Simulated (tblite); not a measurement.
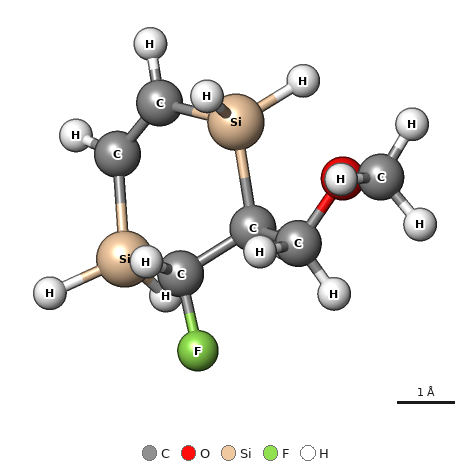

Figure 1. The structure (ball-and-stick view, seen at a tilt). Bond lengths as drawn: C–C 1.33 to 1.52 Å, C–F 1.40 Å, C–H 1.09 to 1.10 Å, C–O 1.40 to 1.41 Å, C–Si 1.88 to 1.92 Å and H–Si 1.46 to 1.47 Å.

## Frequency calculation of C$_{6}$H$_{13}$FOSi$_{2}$

- system: C$_{6}$H$_{13}$FOSi$_{2}$
- method: GFN2-xTB harmonic vibrations, gas phase (tblite 0.8.0)

It belongs to a series of runs on one base structure; here: H on C replaced by CH2OCH3.

The input
```
{"job": {"kind": "ir", "xc": "GFN2-xTB", "basis": "xTB"}, "charge": 0, "multiplicity": 1}
C     -3.489936     0.619831    -0.473978
O     -2.213888     0.555239     0.104948
C     -1.542371    -0.666957    -0.108674
C     -0.122881    -0.452941     0.395413
Si     0.253331     1.389912     0.073189
C      2.122321     1.621193     0.255551
C      3.032609     0.655127     0.383832
Si     2.652683    -1.185854     0.410581
C      0.869589    -1.384525    -0.266559
F      0.465750    -2.712911    -0.061058
H     -3.440048     0.485472    -1.561846
H     -4.151591    -0.147115    -0.053968
H     -3.888932     1.606410    -0.247400
H     -1.529252    -0.901903    -1.184721
H     -2.061861    -1.487362     0.406997
H     -0.105223    -0.643592     1.471442
H     -0.393785     2.252906     1.060260
H     -0.091207     1.759603    -1.306014
H      2.463364     2.651647     0.258121
H      4.077644     0.928371     0.494251
H      3.570937    -1.931116    -0.458857
H      2.686650    -1.726735     1.774351
H      0.831345    -1.257713    -1.355781
```

The first line tells a small driver script what to run in tblite; the rest is the geometry in Å.

Hardware: 1 CPU thread, shared host.

Run as:
```bash
OMP_NUM_THREADS=1 python <driver script> task.json out
```

The program's output
```
mode    cm-1     km/mol
  1      53.5      2.68
  2      67.4      0.73
  3      88.2      4.37
  4     101.4      7.59
  5     117.0      7.29
  6     204.5      1.02
  7     218.6      6.81
  8     235.0      1.48
  9     249.7      2.30
 10     268.7      0.60
 11     306.0      2.74
 12     338.3      4.94
 13     378.0     17.42
 14     452.9     33.25
 15     465.9     36.59
 16     492.6     56.25
 17     529.6     27.44
 18     559.2     16.49
 19     627.3     22.18
 20     636.9     39.57
 21     680.0     23.59
 22     703.8    128.94
 23     711.5     59.27
 24     745.7    101.00
 25     749.1    279.89
 26     771.1    298.40
 27     779.6    285.19
 28     809.7     16.78
 29     959.3     53.37
 30     970.3      0.02
 31     979.4      7.63
 32     988.7     38.22
 33    1071.2      9.49
 34    1118.4     94.88
 35    1124.0     22.99
 36    1132.9      9.22
 37    1149.2      3.61
 38    1173.7      9.54
 39    1185.9     36.13
 40    1191.6     20.32
 41    1252.3      1.84
 42    1279.3      3.47
 43    1323.8      7.71
 44    1330.9      4.40
 45    1353.1     12.40
 46    1403.5      0.49
 47    1467.7      5.21
 48    1487.0      4.84
 49    1506.4      1.85
 50    1623.8      3.71
 51    2214.0    209.56
 52    2227.3    482.24
 53    2236.1    198.88
 54    2275.8    296.03
 55    2847.1     54.95
 56    2888.5     54.81
 57    2892.2     52.27
 58    2900.0     51.17
 59    2923.7     61.63
 60    2951.0     50.83
 61    2988.1     47.15
 62    3008.5     90.28
 63    3029.5     17.53
```

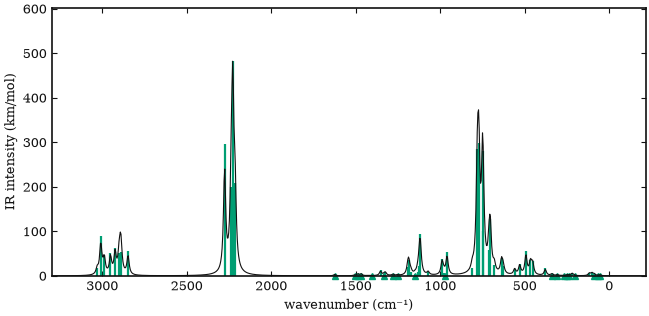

Figure 2. Harmonic infrared spectrum, unscaled: sticks (degenerate modes added up, dark ones marked on the axis) with a Lorentzian envelope of 16 cm⁻¹ full width, scaled to the tallest stick. 63 modes from 54 to 3030 cm⁻¹, none imaginary. The strongest line is at 2227 cm⁻¹ (482 km/mol).

Results in brief

```tsv
quantity	value
outcome	converged
total energy	−862.1264 eV
zero-point energy	106.9250 kcal/mol
wall time	1.4 s
peak memory	0.18 GiB
```

Hardware used: one thread of Arm Neoverse V1. The machine was shared with other jobs.
